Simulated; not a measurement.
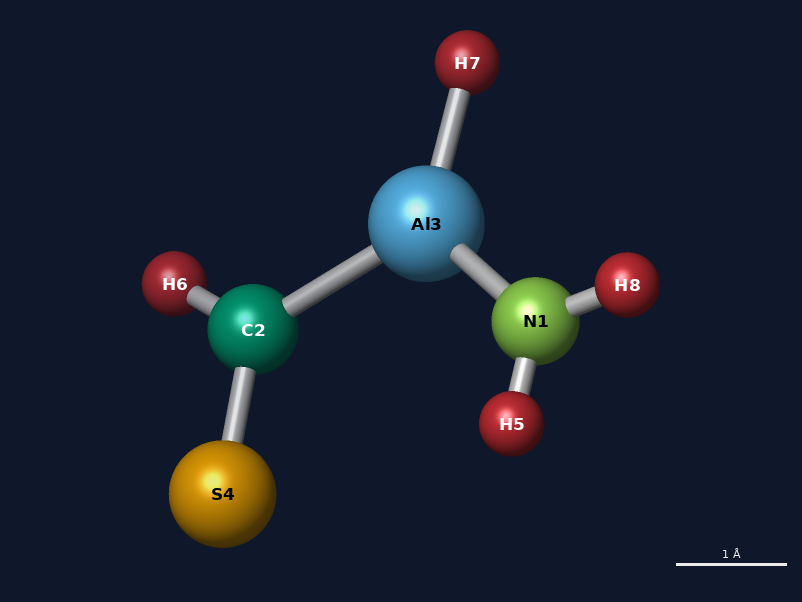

Atoms carry their numbers in the input. The computed structure is the end point of a PBE0-D4/def2-TZVP optimisation. No frequency run is at hand to confirm it as a minimum.

Estimate the angles Al3–N1–H5, Al3–N1–H8, H5–N1–H8, Al3–C2–S4, Al3–C2–H6, S4–C2–H6, N1–Al3–C2, N1–Al3–H7, C2–Al3–H7.

```tsv
angle	degrees
Al3–N1–H5	122.6
Al3–N1–H8	126.2
H5–N1–H8	111.2
Al3–C2–S4	119.1
Al3–C2–H6	124.1
S4–C2–H6	116.8
N1–Al3–C2	115.2
N1–Al3–H7	121.0
C2–Al3–H7	123.7
```

Time and hardware: the PBE0-D4/def2-TZVP run behind this (8 atoms in its input) needed 35 s of wall time on 2 threads of Arm Neoverse V2. The host was shared with other jobs. The program was a development build.
